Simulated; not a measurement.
SiPH5O: several calculations on one system

### Relaxation

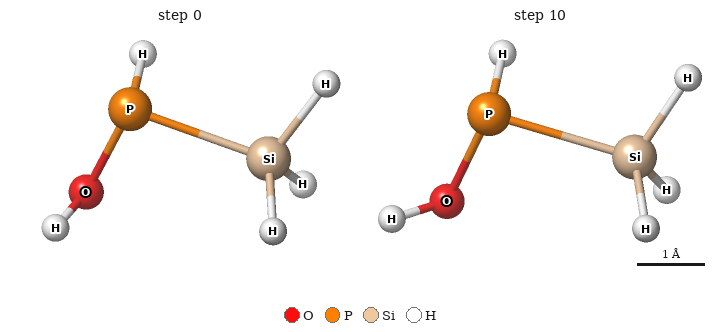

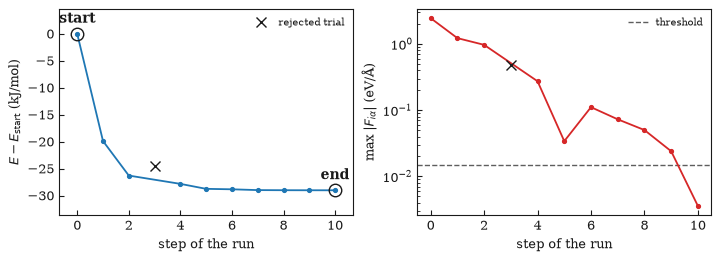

First and last geometry of a relaxation of SiPH₅O, with the history of the run. A ball-and-stick model, seen at a tilt.

The run was meant to prepare an end point of a later path (torsion) calculation, from a guessed geometry; whether the relaxed structure still is that end point isn't judged here.

Method: RKS PBE/def2-mTZVP.

Input
```yaml
crystal:
  periodic: [false, false, false]
  atoms:
    - { symbol: O, position_ang: [-1.0514, 0.4096, -1.4935] }
    - { symbol: P, position_ang: [-0.3424, 1.1656, -0.2643] }
    - { symbol: Si, position_ang: [0.4805, -0.6007, 0.8049] }
    - { symbol: H, position_ang: [-1.9844, 0.3451, -1.3234] }
    - { symbol: H, position_ang: [0.8581, 1.5323, -0.9442] }
    - { symbol: H, position_ang: [1.3914, -0.1024, 1.9121] }
    - { symbol: H, position_ang: [1.3189, -1.4388, -0.1228] }
    - { symbol: H, position_ang: [-0.5787, -1.3679, 1.3753] }
basis:
  gaussian: { orbitals: def2-mTZVP }
hamiltonian:
  xc: pbe
relax:
  f_tol: 0.015
  max_steps: 40
```

Command:
```bash
dft run input.yaml --threads 1 --pin off --max-ram 2048MiB --backend cpu --events-out ev --progress --plain --runs-dir out
```

### Read the history and describe the run.

It converged. The atom that moves furthest after the best rigid fit is H4 (0.44 Å). By element the largest moves are H 0.44 Å, O 0.14 Å, P 0.12 Å, Si 0.09 Å. Some distances before and after: O1–P2 1.608 → 1.710 Å, Si3–H8 1.427 → 1.496 Å, P2–Si3 2.223 → 2.288 Å, O1–H4 0.951 → 0.975 Å. Bond angles that change, for instance: Si3–P2–H5 97.0° → 93.3°, P2–Si3–H7 110.6° → 112.9°, H6–Si3–H7 107.3° → 109.5°. Among other motions, groups turn about O1–P2 by about 35°. After 9 accepted moves (10 points after the start) the energy has fallen by 29.0 kJ/mol. The largest force component goes from 2.5 to 0.0036 eV/Å. The line search rejected the trial step at point 3 of the run, counted from 0.

| step | E − E(0), kJ/mol | largest force component, eV/Å | note |
| --- | --- | --- | --- |
| 0 | 0.00 | 2.4570 |  |
| 1 | -19.89 | 1.2261 |  |
| 2 | -26.29 | 0.9706 |  |
| 3 | -24.55 | 0.4851 | rejected |
| 4 | -27.83 | 0.2735 |  |
| 5 | -28.76 | 0.0340 |  |
| 6 | -28.84 | 0.1110 |  |
| 7 | -28.99 | 0.0728 |  |
| 8 | -29.01 | 0.0501 |  |
| 9 | -29.02 | 0.0240 |  |
| 10 | -29.02 | 0.0036 |  |

### Relaxation

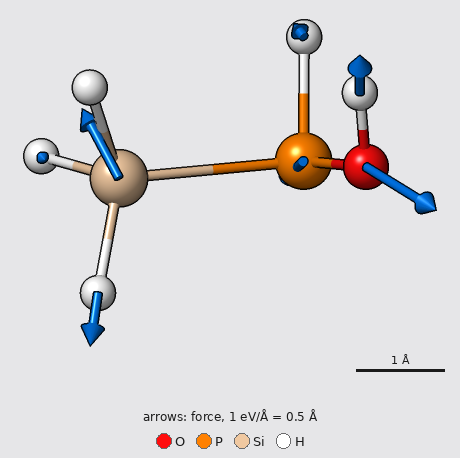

Starting geometry of SiPH₅O with the computed forces as blue arrows. The picture is a ball-and-stick view, seen from a free direction.

The run was meant to prepare an end point of a later path (torsion) calculation, from a guessed geometry; whether the relaxed structure still is that end point isn't judged here.

Computed with RKS PBE/def2-mTZVP. Settings: no spin polarisation; force threshold 0.015 eV/Å; at most 40 steps.

Is this structure relaxed? If not, where do the atoms go?

Answer. It isn't relaxed: the largest force vector, on the P atom, is 2.78 eV/Å. The final displacements have little in common with the starting forces (cosine between the two patterns 0.25). After 6 geometry steps the energy has fallen by 7.89 kcal/mol. The largest force component goes from 2.3 to 0.0043 eV/Å. The atom that moves furthest after the best rigid fit is an H atom (0.26 Å). Largest moves by element: H 0.26 Å, O 0.22 Å, P 0.09 Å, Si 0.03 Å. Among the contacts that change: O–P 1.608 → 1.697 Å, P–Si 2.223 → 2.296 Å, H–Si 1.427 → 1.496 Å, H–O 0.951 → 0.977 Å. Bond angles that change, for instance: Si–P–H 97.0° → 92.5°, O–P–H 97.3° → 101.0°, P–O–H 109.1° → 112.6°. Among other motions, groups turn about O–P by about 30°. Cost: 18 s on 1 thread of Arm Neoverse V1, with other jobs on the host, peak memory 0.14 GiB.

### Path

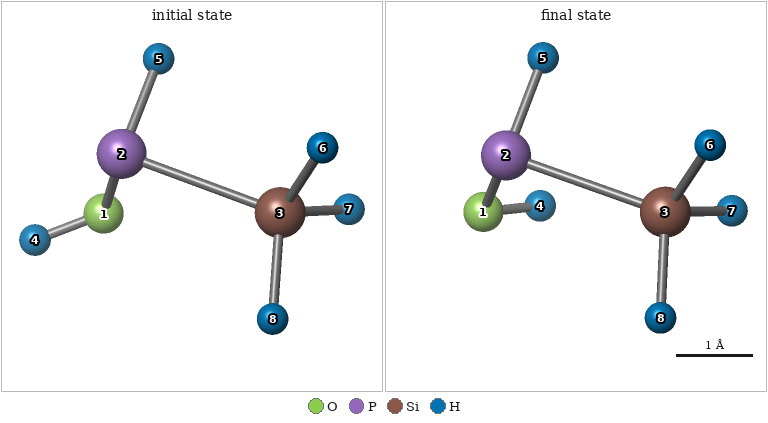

The two relaxed end points of a path for SiPH$_{5}$O. The picture is a ball-and-stick view, seen at a tilt.

Computed with an electronic-structure code, RKS PBE/def2-mTZVP.

The input:
```yaml
crystal:
  periodic: [false, false, false]
  atoms:
    - { symbol: O, position_ang: [-1.111047, 0.285626, -1.534018] }
    - { symbol: P, position_ang: [-0.448704, 1.130664, -0.203205] }
    - { symbol: Si, position_ang: [0.558565, -0.633917, 0.848041] }
    - { symbol: H, position_ang: [-2.018566, 0.617739, -1.664124] }
    - { symbol: H, position_ang: [0.778616, 1.566499, -0.826174] }
    - { symbol: H, position_ang: [1.518291, -0.062533, 1.849885] }
    - { symbol: H, position_ang: [1.297673, -1.531516, -0.096532] }
    - { symbol: H, position_ang: [-0.482828, -1.429763, 1.570228] }
basis:
  gaussian: { orbitals: def2-mTZVP }
hamiltonian:
  xc: pbe
neb:
  order_check: false
  images: 5
  f_tol: 0.05
  max_iterations: 60
  initial_path: idpp
  final_atoms:
    - { symbol: O, position_ang: [-1.51358653, 0.62315624, -1.2741181] }
    - { symbol: P, position_ang: [-0.56003482, 1.27661404, -0.03196376] }
    - { symbol: Si, position_ang: [0.46753206, -0.59344321, 0.81627135] }
    - { symbol: H, position_ang: [-1.02270416, -0.01263851, -1.83021914] }
    - { symbol: H, position_ang: [0.62296347, 1.67067769, -0.76977344] }
    - { symbol: H, position_ang: [1.66038574, -0.16792535, 1.61950658] }
    - { symbol: H, position_ang: [0.9174918, -1.51247341, -0.28551568] }
    - { symbol: H, position_ang: [-0.48004756, -1.34116848, 1.69991319] }
```

Launched with:
```bash
dft run input.yaml --threads 1 --pin off --max-ram 2048MiB --backend cpu --events-out ev --progress --plain --runs-dir out
```

> Predict the minimum-energy path and its barrier.

Forward barrier 0.138 eV, backward barrier 0.116 eV, with image 3 at the top; the reaction energy is +0.023 eV. The motion is a rotation about the O1–P2 bond by about 175°. No bond forms or breaks between the ends. Bond angles that change up to the highest image, for instance: P2–O1–H4 107.2° → 110.5°. The band converged in 9 iterations. The largest component of the band force went from 1.5 to 0.039 eV/Å. The climbing image converged on the top of the path. Its vibrational analysis gives one imaginary mode (306i cm⁻¹), as a transition state must have.

Energies of the converged images:

```json
{"image": "0", "path (Å)": "0.00", "E (eV)": "0.000"}
{"image": "1", "path (Å)": "0.39", "E (eV)": "0.023"}
{"image": "2", "path (Å)": "0.78", "E (eV)": "0.093"}
{"image": "3", "path (Å)": "1.17", "E (eV)": "0.138"}
{"image": "4", "path (Å)": "1.52", "E (eV)": "0.097"}
{"image": "5", "path (Å)": "1.87", "E (eV)": "0.036"}
{"image": "6", "path (Å)": "2.22", "E (eV)": "0.023"}
```

The geometry at the top of the path:

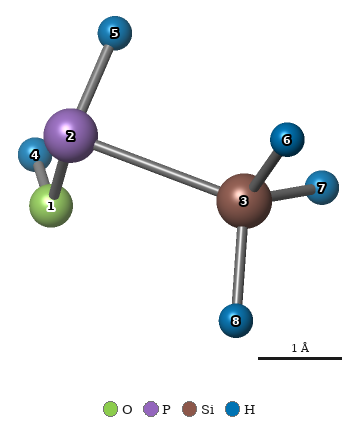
